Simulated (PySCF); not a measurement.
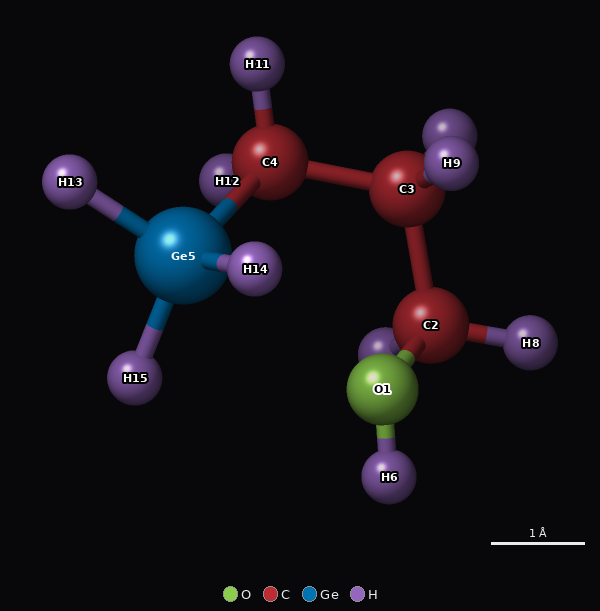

Fig. 1: The input geometry (ball-and-stick view, seen at a tilt; atoms are numbered from 1 in the order of the input). Sticks mark near contacts. Bond lengths as drawn: C–C 1.52 Å, C–Ge 1.98 Å, C–H 1.09 to 1.10 Å, C–O 1.41 Å, Ge–H 1.49 to 1.51 Å and H–O 0.96 Å.

**NMR shielding calculation, with input and output: C₃H₁₀GeO**

The run: NMR shielding calculation of C₃H₁₀GeO. Method and program: GIAO mPW1PW91/pcSseg-1 NMR shielding, non-relativistic, IEF-PCM water (PySCF 2.14.0).

The geometry comes from this level: GFN2-xTB. Figures and captions count atoms from 1; the log counts them from 0 in places.

## The program's output
```
coarse grid: 52856 points
cycle   1  E = -2272.3299313493  dE = -2.931e-01  |g| = 1.012e+00  |ddm| = 3.339e+00
cycle   2  E = -2272.2562083148  dE =  7.372e-02  |g| = 1.149e+00  |ddm| = 1.219e+00
cycle   3  E = -2272.4312858819  dE = -1.751e-01  |g| = 1.393e-01  |ddm| = 8.014e-01
cycle   4  E = -2272.4343588744  dE = -3.073e-03  |g| = 5.104e-02  |ddm| = 1.002e-01
cycle   5  E = -2272.4346537024  dE = -2.948e-04  |g| = 6.388e-03  |ddm| = 3.232e-02
cycle   6  E = -2272.4346608752  dE = -7.173e-06  |g| = 1.773e-03  |ddm| = 6.573e-03
final grid: 111592 points
cycle   7  E = -2272.4347085840  dE =  4.541e-07  |g| = 2.257e-03  |ddm| = 3.450e-03
cycle   8  E = -2272.4347076758  dE =  9.082e-07  |g| = 2.964e-03  |ddm| = 4.144e-03
cycle   9  E = -2272.4347098579  dE = -2.182e-06  |g| = 1.168e-04  |ddm| = 2.346e-03
cycle  10  E = -2272.4347098591  dE = -1.277e-09  |g| = 1.943e-05  |ddm| = 5.859e-05
cycle  11  E = -2272.4347098592  dE = -6.594e-11  |g| = 3.404e-06  |ddm| = 1.737e-05
```

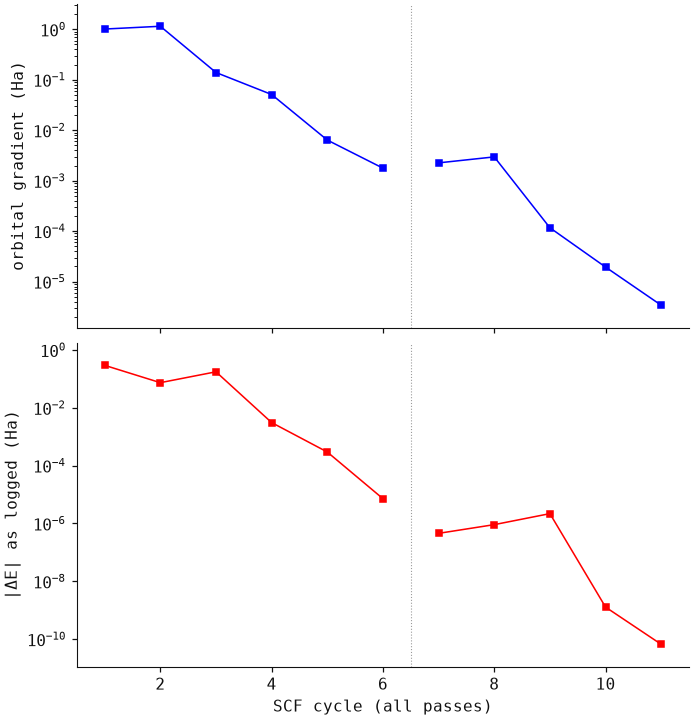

Fig. 2: Convergence of the self-consistent field: orbital gradient and size of the energy change against the SCF cycle. The dotted line marks the change from a coarse to the final integration grid. The first 6 cycles use a coarse grid, the final grid takes over at cycle 7, and the field converges after 11 cycles in all.

```
converged SCF energy = -2272.4347098592

GIAO shielding tensors (ppm)
atom      isotropic    diamagn.    paramagn.     s11        s22        s33       span
  0 O      296.619     392.710     -96.092    260.076    271.831    357.950     97.875
  1 C      117.312     242.832    -125.520     93.298    108.783    149.857     56.559
  2 C      154.534     247.126     -92.593    147.515    157.634    158.452     10.937
  3 C      175.481     249.706     -74.225    163.386    172.349    190.709     27.323
  4 Ge    1553.461    2754.013   -1200.552   1481.517   1499.389   1679.478    197.962
  5 H       30.245      31.432      -1.187     20.568     25.882     44.287     23.719
  6 H       27.894      29.937      -2.043     23.760     26.469     33.452      9.692
  7 H       27.443      28.179      -0.736     22.172     26.507     33.650     11.478
  8 H       30.027      30.654      -0.628     26.235     27.813     36.032      9.797
  9 H       29.770      29.398       0.372     24.476     27.652     37.183     12.706
 10 H       30.508      30.012       0.497     24.823     28.731     37.972     13.149
 11 H       30.757      30.688       0.068     25.908     28.547     37.815     11.907
 12 H       28.417      29.107      -0.690     21.318     22.981     40.951     19.633
 13 H       28.227      29.531      -1.304     21.290     24.718     38.674     17.384
 14 H       28.140      29.666      -1.526     21.173     24.263     38.982     17.809
```

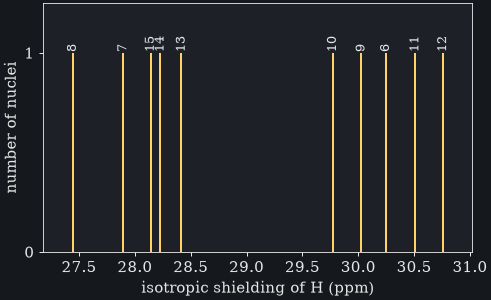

Fig. 3: Isotropic shieldings of the hydrogen nuclei in this fixed geometry, labelled by atom number; shielding grows to the right, so chemical shift grows to the left. The least shielded is H8 (27.4 ppm), the most shielded H12 (30.8 ppm).

This output came from the following input.

## Input file
```
{"job": {"xc": "mPW1PW91", "basis": "pcSseg-1", "solvent": "water", "kind": "nmr", "pop": false}, "charge": 0, "multiplicity": 1}
O     -0.862499     1.230283     0.634494
C     -1.512986     0.292675    -0.193841
C     -0.760222    -1.022286    -0.063877
C      0.677667    -0.881440    -0.537407
Ge     1.712549     0.512178     0.415669
H     -1.256643     2.099606     0.524392
H     -1.500725     0.626737    -1.240124
H     -2.558007     0.166420     0.123416
H     -0.767696    -1.309932     0.988807
H     -1.284744    -1.790408    -0.637883
H      1.188947    -1.835996    -0.400556
H      0.692907    -0.668070    -1.608263
H      3.171072     0.130257     0.292466
H      1.428688     0.583951     1.874666
H      1.627279     1.874016    -0.193871
```

The first line tells a small driver script what to run in PySCF; the rest is the geometry in Å.

Launch command:
```bash
OMP_NUM_THREADS=1 python <driver script> task.json out
```

## Results in brief

| quantity | value |
| --- | --- |
| outcome | converged |
| total energy | −2272.434710 hartree |
| HOMO | −7.71 eV |
| LUMO | 1.36 eV |
| dipole moment | 3.54 D |
| isotropic shielding, O | 296.6 ppm |
| isotropic shielding, C | 117.3 to 175.5 ppm |
| isotropic shielding, Ge | 1553.5 ppm |
| isotropic shielding, H | 27.4 to 30.8 ppm |
| hardware | 1 CPU thread, shared host |
| wall time | 17 s |
| peak memory | 1 GiB |

## Remarks

Spin–orbit coupling is left out, which matters for the heavy atoms.

Hardware used: one thread of Intel Xeon Platinum 8581C. The machine was shared with other jobs.
